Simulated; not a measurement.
# SiNH₆F: geometry relaxation

System: SiNH₆F.
Method: RKS PBE/def2-TZVP.

The input holds or restrains some coordinates. It belongs to a series of runs on one base structure; here: pulled along the bonds that form and break, towards end A. Figures and captions count atoms from 1; the log counts them from 0 in places.

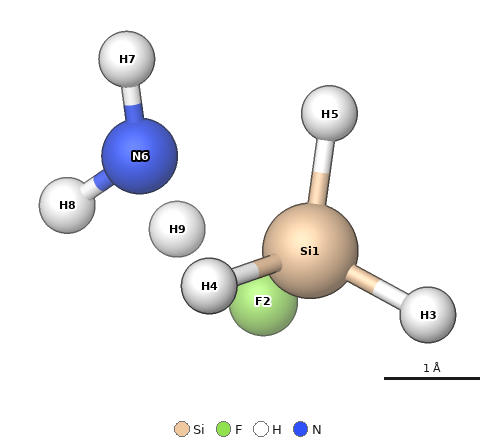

Figure 1. The input geometry (ball-and-stick view, seen at a tilt; atoms are numbered from 1 in the order of the input). Bond lengths as drawn: H–N 1.06 Å and H–Si 1.46 Å.

Input file
```yaml
crystal:
  periodic: [false, false, false]
  atoms:
    - { symbol: Si, position_ang: [0.0, 0.0, 0.0] }
    - { symbol: F, position_ang: [0.0, 0.0, 1.94] }
    - { symbol: H, position_ang: [1.3768, 0.0, -0.4862] }
    - { symbol: H, position_ang: [-0.6877, 1.1914, -0.4862] }
    - { symbol: H, position_ang: [-0.6877, -1.1914, -0.4862] }
    - { symbol: "N", position_ang: [-2.0118, 0.0, 0.6685] }
    - { symbol: H, position_ang: [-2.7319, -0.6071, 0.1822] }
    - { symbol: H, position_ang: [-2.2977, 0.6071, 1.489] }
    - { symbol: H, position_ang: [-1.1911, 0.0, 1.7191] }
basis:
  gaussian: { orbitals: def2-TZVP }
hamiltonian:
  xc: pbe
relax:
  f_tol: 0.15
  max_steps: 25
  restrain:
    - { distance: [0, 5], at: 3.02, k: 30.0 }
    - { distance: [8, 1], at: 2.12, k: 30.0 }
    - { distance: [0, 1], at: 1.59, k: 30.0 }
    - { distance: [8, 5], at: 1.06, k: 30.0 }
output:
  orbitals: {}
```

Hardware: 4 threads of Intel Xeon @ 2.50GHz (Skylake/Cascade Lake), 64 GiB of memory available, shared host.

Command:
```bash
dft run input.yaml --threads 4 --pin off --max-ram 5120MiB --backend cpu --events-out ev --progress --plain --runs-dir out
```

What the program printed
```
The last accepted step is kept in [file] (removed where the run ends without a failure and the disk answers)
Engine: dft, x86_64-unknown-linux-gnu
Functional definition: PBE
  parameter kappa = 0.804
  parameter beta = 0.06672455060314922
  exchange = pbe_x(kappa = kappa, mu = beta*pi^2/3)
  correlation = pbe_c(beta = beta)
827 factors; their error is unknown
mean field evaluation 1: about -12163.2509 eV, gradient 7.2e1 eV
mean field evaluation 2: about -12099.7706 eV, gradient 1.4e2 eV
mean field evaluation 4: about -12172.2362 eV, gradient 2.4e1 eV
mean field evaluation 8: about -12173.1934 eV, gradient 1.0e-1 eV
mean field evaluation 16: about -12173.1759 eV, gradient 3.8e-5 eV
mean field -12173.17591041 eV, -447.3559634327 hartree, gradient 3.8e-5 eV, S^2 0.000000; 0 other end points of the search recorded, 0 dependent functions left out
the calculation of the forces begins
reference -12173.17594775 eV, -447.3559648049 hartree; 18, 18 occupied and 117, 117 virtual orbitals, 827 factors
relax step   1: F+E_penalty+E_count = -12173.17591041 eV  Δ(F+E_penalty+E_count) = +0.000e0 eV  max|allowed force component| = 2.689e0 eV/Å  E_restraint = 27.49081439 eV  max|allowed force component, restraints' pulls added| = 3.226e1 eV/Å  Δτ_max = 0.0000 Å  (27 SCF iters, accepted)
  distance Si 0 - N 5 = 2.1200 Å
  distance H 8 - F 1 = 1.2114 Å
  distance Si 0 - F 1 = 1.9400 Å
  distance H 8 - N 5 = 1.3332 Å
these checks for a lower state are left out or cut short: starts, cluster_reference, orbital_swaps, neighbouring_geometries, increment
827 factors; their error is unknown
mean field -12173.96825820 eV, -447.3850816767 hartree, gradient 2.4e-5 eV, S^2 0.000000; 0 other end points of the search recorded, 0 dependent functions left out
[... from here on the field's lines of each further geometry are left out, up to the last ...]
relax step   2: F+E_penalty+E_count = -12173.96825820 eV  Δ(F+E_penalty+E_count) = -7.923e-1 eV  max|allowed force component| = 3.875e0 eV/Å  E_restraint = 11.23812775 eV  max|allowed force component, restraints' pulls added| = 2.097e1 eV/Å  Δτ_max = 0.1937 Å  (34 SCF iters, accepted)
relax step   3: F+E_penalty+E_count = -12174.65202373 eV  Δ(F+E_penalty+E_count) = -6.838e-1 eV  max|allowed force component| = 5.385e0 eV/Å  E_restraint = 2.92670074 eV  max|allowed force component, restraints' pulls added| = 7.542e0 eV/Å  Δτ_max = 0.1946 Å  (34 SCF iters, accepted)
relax step   4: F+E_penalty+E_count = -12175.78150864 eV  Δ(F+E_penalty+E_count) = -1.129e0 eV  max|allowed force component| = 3.740e0 eV/Å  E_restraint = 0.26131613 eV  max|allowed force component, restraints' pulls added| = 3.657e0 eV/Å  Δτ_max = 0.1951 Å  (36 SCF iters, accepted)
relax step   5: F+E_penalty+E_count = -12176.64498351 eV  Δ(F+E_penalty+E_count) = -8.635e-1 eV  max|allowed force component| = 1.321e0 eV/Å  E_restraint = 0.03033804 eV  max|allowed force component, restraints' pulls added| = 1.070e0 eV/Å  Δτ_max = 0.1943 Å  (35 SCF iters, accepted)
relax step   6: F+E_penalty+E_count = -12176.68643928 eV  Δ(F+E_penalty+E_count) = -4.146e-2 eV  max|allowed force component| = 1.251e0 eV/Å  E_restraint = 0.02304581 eV  max|allowed force component, restraints' pulls added| = 1.128e0 eV/Å  Δτ_max = 0.1992 Å  (34 SCF iters, accepted)
relax step   7: F+E_penalty+E_count = -12176.83546469 eV  Δ(F+E_penalty+E_count) = -1.490e-1 eV  max|allowed force component| = 8.236e-1 eV/Å  E_restraint = 0.02301215 eV  max|allowed force component, restraints' pulls added| = 2.771e-1 eV/Å  Δτ_max = 0.2000 Å  (27 SCF iters, accepted)
relax step   8: F+E_penalty+E_count = -12176.86843273 eV  Δ(F+E_penalty+E_count) = -3.297e-2 eV  max|allowed force component| = 7.117e-1 eV/Å  E_restraint = 0.01833063 eV  max|allowed force component, restraints' pulls added| = 2.620e-1 eV/Å  Δτ_max = 0.1361 Å  (27 SCF iters, accepted)
relax step   9: F+E_penalty+E_count = -12176.84406915 eV  Δ(F+E_penalty+E_count) = +2.436e-2 eV  max|allowed force component| = 8.709e-1 eV/Å  E_restraint = 0.02492891 eV  max|allowed force component, restraints' pulls added| = 8.350e-1 eV/Å  Δτ_max = 0.1824 Å  (27 SCF iters, rejected (line search))
relax step  10: F+E_penalty+E_count = -12176.87371884 eV  Δ(F+E_penalty+E_count) = -5.286e-3 eV  max|allowed force component| = 7.211e-1 eV/Å  E_restraint = 0.01719442 eV  max|allowed force component, restraints' pulls added| = 2.741e-1 eV/Å  Δτ_max = 0.0870 Å  (29 SCF iters, accepted)
the calculation of the forces begins
reference -12176.87356493 eV, -447.4918497300 hartree; 18, 18 occupied and 117, 117 virtual orbitals, 827 factors
relax step  11: F+E_penalty+E_count = -12176.87352788 eV  Δ(F+E_penalty+E_count) = +1.910e-4 eV  max|allowed force component| = 7.001e-1 eV/Å  E_restraint = 0.01539628 eV  max|allowed force component, restraints' pulls added| = 6.833e-2 eV/Å  Δτ_max = 0.1000 Å  (29 SCF iters, accepted)
  distance Si 0 - N 5 = 3.0325 Å
  distance H 8 - F 1 = 2.1231 Å
  distance Si 0 - F 1 = 1.6084 Å
  distance H 8 - N 5 = 1.0372 Å
827 factors; their error is unknown
mean field evaluation 96: about -12113.3006 eV, gradient 1.4e2 eV
```

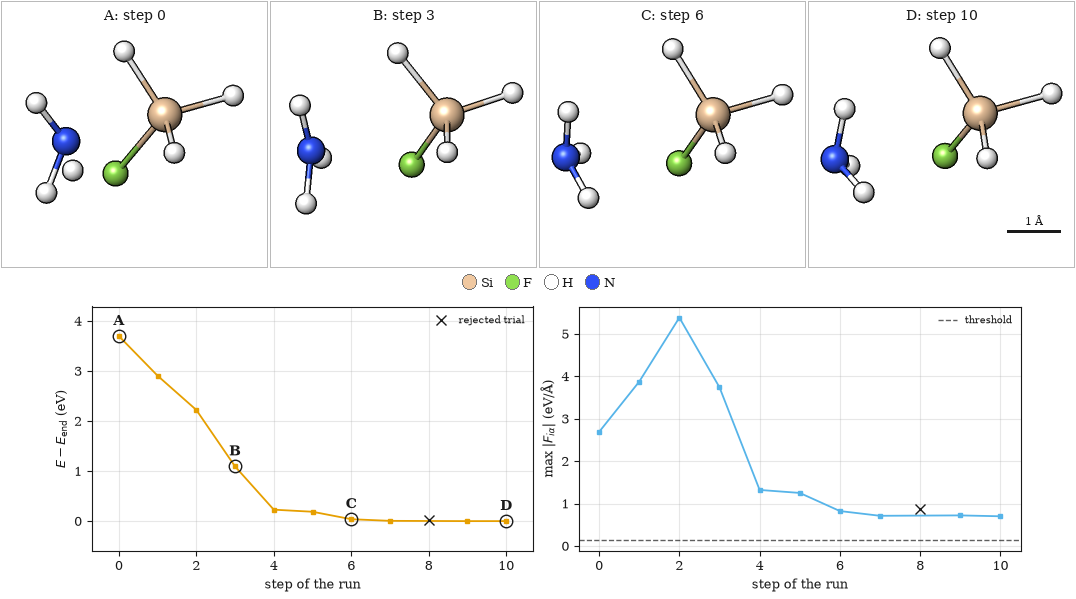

Figure 2. Frames of the restrained relaxation (ball-and-stick view, seen at a tilt) above the curves, on which the letters mark them (the first geometry is step 0 here and step 1 in the log).

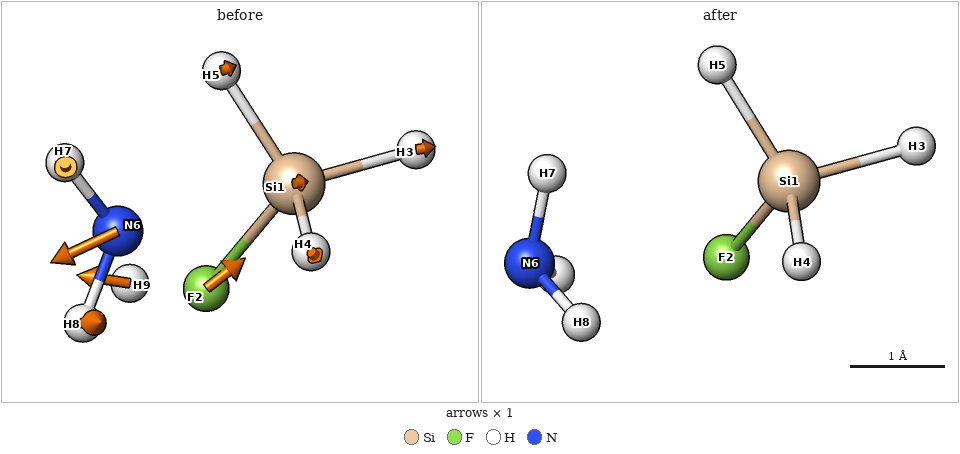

Figure 3. Before (left) and after (right) the restrained relaxation, at one scale (ball-and-stick view, seen at a tilt). The orange arrows give the displacements, at true length. The largest move after the best rigid fit is that of N6, 0.81 Å. Largest moves by element: N 0.81 Å, H 0.64 Å, F 0.55 Å, Si 0.19 Å. Among the contacts that change: Si1–F2 1.940 → 1.608 Å, N6–H9 1.333 → 1.037 Å, N6–H7 1.060 → 1.018 Å, Si1–H3 1.460 → 1.495 Å. New bonds form: N6–H9 (1.33 → 1.04 Å). Among the angles that change: H7–N6–H8 120.0° → 109.4°, F2–Si1–H3 109.5° → 105.3°, H4–Si1–H5 109.5° → 112.1°. Over 10 geometry steps the energy falls by 3.698 eV. The largest force component goes from 2.7 to 0.7 eV/Å. The line search rejected the trial step at point 8 (counted from 0) and went back. (Atoms are counted from 1 in the order of the input.)

```
mean field -12176.87352788 eV, -447.4918483682 hartree, gradient 4.7e-5 eV, S^2 0.000000; 1 other end points of the search recorded, 0 dependent functions left out
the calculation of the forces begins
reference -12176.87356493 eV, -447.4918497300 hartree; 18, 18 occupied and 117, 117 virtual orbitals, 827 factors
Total energy: -12176.87356493 eV, -447.4918497300 hartree
Atom 0 at     0.188571     0.016524    -0.023113 Å, force     0.290322     0.084523    -0.700091 eV/Å
Atom 1 at     0.365907    -0.144729     1.567311 Å, force     0.138182    -0.059414     0.534044 eV/Å
Atom 2 at     1.578261     0.068288    -0.570574 Å, force     0.001197    -0.003825    -0.001095 eV/Å
Atom 3 at    -0.511822     1.287453    -0.352839 Å, force     0.009656     0.015618    -0.013270 eV/Å
Atom 4 at    -0.507909    -1.172029    -0.592848 Å, force    -0.009091     0.004738     0.006390 eV/Å
Atom 5 at    -2.560087    -0.063752     1.255427 Å, force     0.238328    -0.189324     0.615234 eV/Å
Atom 6 at    -2.524970    -0.629682     0.410321 Å, force    -0.027626     0.001068    -0.025785 eV/Å
Atom 7 at    -2.524495     0.922173     1.003235 Å, force     0.012745    -0.002913    -0.039241 eV/Å
Atom 8 at    -1.734555    -0.284247     1.843279 Å, force    -0.653712     0.149530    -0.376185 eV/Å
Dipole moment:     0.129357     0.087454    -0.335848 e Å
```

Trajectory as extended XYZ (Å, eV, eV/Å), 11 frames, from step=1 to step=11
```
9
Properties=species:S:1:pos:R:3:forces:R:3 step=1 energy=-12173.17591
Si    0.0000    0.0000    0.0000   -2.5111   0.3464   0.4947
F     0.0000    0.0000    1.9400    1.0498   0.3491  -1.2377
H     1.3768    0.0000   -0.4862    1.1055  -0.1604   0.7032
H    -0.6877    1.1914   -0.4862    1.0200   1.0129  -0.6098
H    -0.6877   -1.1914   -0.4862    0.7611  -0.9533  -0.6264
N    -2.0118    0.0000    0.6685    0.0128   0.8541   2.6890
H    -2.7319   -0.6071    0.1822    0.9035   0.5525   1.7911
H    -2.2977    0.6071    1.4890   -1.9231   0.2728  -1.7092
H    -1.1911    0.0000    1.7191   -0.4184  -2.2741  -1.4950
9
Properties=species:S:1:pos:R:3:forces:R:3 step=2 energy=-12173.96826
Si    0.1418    0.0046    0.0102   -3.8749   0.2827   1.5981
F     0.1681    0.0063    1.8438    0.7457   0.1465  -2.3377
H     1.4399   -0.0030   -0.4852    2.3805  -0.1291  -0.1534
H    -0.6485    1.1919   -0.4886    1.0694   0.0660   0.0014
H    -0.6525   -1.1877   -0.4880    0.9618  -0.0306   0.0540
N    -2.1722    0.0030    0.7760    3.2519   0.9406   2.4616
H    -2.7660   -0.6156    0.2162    0.0442  -0.0662   1.5819
H    -2.3806    0.6459    1.5098   -3.4431   1.6870  -0.4293
H    -1.3609   -0.0455    1.6458   -1.1354  -2.8968  -2.7766
9
Properties=species:S:1:pos:R:3:forces:R:3 step=3 energy=-12174.65202
Si    0.2583    0.0089    0.0339   -5.3846   0.2433   1.2190
F     0.3280    0.0216    1.7437    0.4116   0.0045  -1.6881
H     1.4953   -0.0058   -0.4971    3.3958  -0.1230  -0.9170
H    -0.6287    1.1816   -0.4798    1.2935  -0.3863   0.3173
H    -0.6338   -1.1766   -0.4780    1.2637   0.4187   0.3883
N    -2.2823    0.0090    0.8624    3.0156  -0.2693   0.8168
H    -2.7738   -0.6188    0.2383   -0.2194   0.0790   1.1825
H    -2.4565    0.6930    1.5168   -3.9534   3.0649   0.4026
H    -1.5376   -0.1129    1.6001    0.1772  -3.0319  -1.7214
9
Properties=species:S:1:pos:R:3:forces:R:3 step=4 energy=-12175.78151
Si    0.3254    0.0174    0.0163   -3.7405   0.0876  -0.6686
F     0.4435    0.0455    1.6273    0.2547  -0.0456   0.3586
H     1.6066   -0.0132   -0.5339    1.9850  -0.0703  -0.6337
H    -0.5654    1.1729   -0.4641    0.9838  -0.1992   0.1946
H    -0.5710   -1.1612   -0.4583    1.0310   0.3068   0.3237
N    -2.4107   -0.0157    0.9591    2.4412   1.4342   2.9249
H    -2.8096   -0.6096    0.2622   -0.5703   0.1266   0.2618
H    -2.6103    0.8128    1.5250   -2.0245   0.0809  -1.5670
H    -1.6396   -0.2488    1.6067   -0.3605  -1.7210  -1.1942
9
Properties=species:S:1:pos:R:3:forces:R:3 step=5 energy=-12176.64498
Si    0.2938    0.0368   -0.0480   -0.3573  -0.1307  -0.8679
F     0.4214    0.0521    1.5434    0.2365   0.0029   1.0459
H     1.6850   -0.0186   -0.5657    0.1575   0.0604  -0.0799
H    -0.4429    1.2403   -0.4911    0.1242   0.1870  -0.1715
H    -0.4396   -1.1948   -0.4561    0.0975  -0.0631  -0.0937
N    -2.4896   -0.0425    1.1277    1.3069  -0.3266   1.3099
H    -2.8468   -0.5481    0.3186    0.0629   0.6175   0.5083
H    -2.7288    0.9005    1.4376   -0.3069  -0.5552  -0.7545
H    -1.6834   -0.4258    1.6739   -1.3214   0.2075  -0.8965
9
Properties=species:S:1:pos:R:3:forces:R:3 step=6 energy=-12176.68644
Si    0.1867    0.0252   -0.0261    1.2507   0.0617  -1.0595
F     0.4389    0.0039    1.5701   -0.5844  -0.0502   0.5098
H     1.6283    0.0032   -0.4356   -0.0339   0.0432  -0.2622
H    -0.3898    1.2773   -0.5991   -0.2181  -0.0474   0.2948
H    -0.3905   -1.2077   -0.6487   -0.2766   0.0572   0.3663
N    -2.5439   -0.0921    1.2799    0.4487  -0.2934   0.8786
H    -2.8149   -0.5264    0.4172    0.0666  -0.1935  -0.3849
H    -2.7082    0.9030    1.3047    0.1477   0.1911  -0.0697
H    -1.6376   -0.3864    1.6777   -0.8008   0.2313  -0.2733
9
Properties=species:S:1:pos:R:3:forces:R:3 step=7 energy=-12176.83547
Si    0.2107    0.0432   -0.0292    0.4512  -0.0309  -0.7293
F     0.3606    0.0262    1.5770   -0.0260  -0.0140   0.4143
H     1.6308    0.0166   -0.5015   -0.0299   0.0226  -0.0434
H    -0.4368    1.2819   -0.5389   -0.0590   0.0493   0.1081
H    -0.4696   -1.1732   -0.5611   -0.0242  -0.0083   0.1195
N    -2.5319   -0.0930    1.2634    0.1485  -0.2694   0.8236
H    -2.7624   -0.5466    0.3937    0.0774  -0.0859  -0.2383
H    -2.5369    0.9186    1.2027    0.1438  -0.0164  -0.0589
H    -1.6957   -0.4738    1.7341   -0.6818   0.3530  -0.3956
9
Properties=species:S:1:pos:R:3:forces:R:3 step=8 energy=-12176.86843
Si    0.1985    0.0361   -0.0236    0.3054   0.0359  -0.7117
F     0.3650   -0.0459    1.5751    0.1064  -0.0246   0.5205
H     1.5964    0.0304   -0.5528    0.0036   0.0020  -0.0105
H    -0.4636    1.3041   -0.4368   -0.0308   0.0079   0.0335
H    -0.5143   -1.1631   -0.5461    0.0037  -0.0077   0.0073
N    -2.5463   -0.0859    1.2567    0.0793  -0.3011   0.6547
H    -2.6365   -0.5975    0.3854    0.0659  -0.0166  -0.0520
H    -2.5125    0.9134    1.0890    0.0675   0.0967  -0.0615
H    -1.7178   -0.3916    1.7932   -0.6009   0.2076  -0.3803
9
Properties=species:S:1:pos:R:3:forces:R:3 step=9 energy=-12176.84407 accepted=F
Si    0.1800    0.0314   -0.0278    0.2009   0.0938  -0.6172
F     0.3451   -0.1637    1.5617    0.1921  -0.0403   0.4607
H     1.5690    0.0558   -0.5797   -0.0027   0.0313   0.0204
H    -0.5037    1.3259   -0.3335    0.0784  -0.0856  -0.0005
H    -0.5383   -1.1369   -0.6126   -0.0039   0.0205  -0.0238
N    -2.5643   -0.0611    1.2629    0.4924  -0.1528  -0.2281
H    -2.4863   -0.6899    0.4321   -0.0648   0.5299   0.8350
H    -2.4594    0.9126    0.9187   -0.0216  -0.6626   0.3174
H    -1.7732   -0.2739    1.9184   -0.8709   0.2658  -0.7638
9
Properties=species:S:1:pos:R:3:forces:R:3 step=10 energy=-12176.87372
Si    0.1904    0.0356   -0.0195    0.2789   0.0555  -0.7211
F     0.3577   -0.0686    1.5769    0.1413  -0.0407   0.5302
H     1.5841    0.0442   -0.5604   -0.0057   0.0123   0.0030
H    -0.4886    1.3071   -0.3988    0.0059  -0.0134   0.0094
H    -0.5214   -1.1595   -0.5542    0.0072   0.0014   0.0025
N    -2.5560   -0.0770    1.2636    0.1616   0.0423   0.3791
H    -2.6141   -0.6194    0.4028    0.0151   0.0039   0.0469
H    -2.4556    0.9146    1.0232   -0.0008  -0.2683   0.0799
H    -1.7276   -0.3771    1.8068   -0.6034   0.2069  -0.3299
9
Properties=species:S:1:pos:R:3:forces:R:3 step=11 energy=-12176.87353
Si    0.1886    0.0165   -0.0231    0.2903   0.0845  -0.7001
F     0.3659   -0.1447    1.5673    0.1382  -0.0594   0.5340
H     1.5783    0.0683   -0.5706    0.0012  -0.0038  -0.0011
H    -0.5118    1.2875   -0.3528    0.0097   0.0156  -0.0133
H    -0.5079   -1.1720   -0.5928   -0.0091   0.0047   0.0064
N    -2.5601   -0.0638    1.2554    0.2383  -0.1893   0.6152
H    -2.5250   -0.6297    0.4103   -0.0276   0.0011  -0.0258
H    -2.5245    0.9222    1.0032    0.0127  -0.0029  -0.0392
H    -1.7346   -0.2842    1.8433   -0.6537   0.1495  -0.3762
```

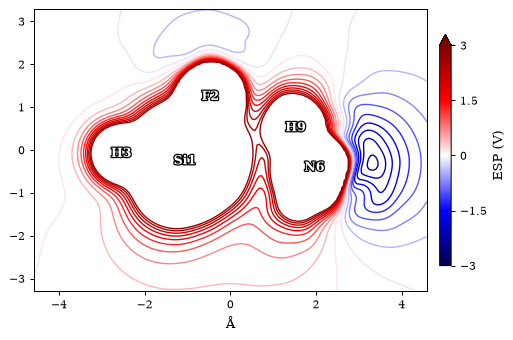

Figure 4. Molecular electrostatic potential on the plane of atoms F2, Si1 and H3. The section cuts through Si, F, H and N sites.

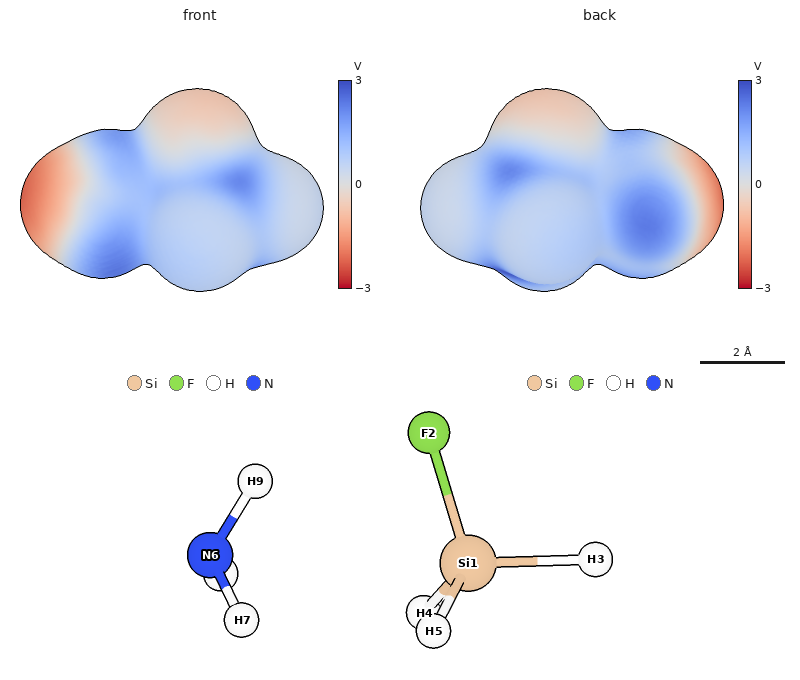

Figure 5. The electrostatic potential painted on the density surface at 0.004 e/bohr³, seen face on and from behind; the colour scale runs from red (negative) to blue (positive). The bare structure is drawn below in the same view.

Key numbers

```csv
quantity,value
outcome,converged under the restraints of the input
total energy,−12176.8736 eV
mean-field energy,−12176.8736 eV
"largest force (length of the vector) at the end, held atoms and coordinates included",0.769 eV/Å
wall time,13 s (CPU time 43 s)
peak memory,0.23 GiB
```
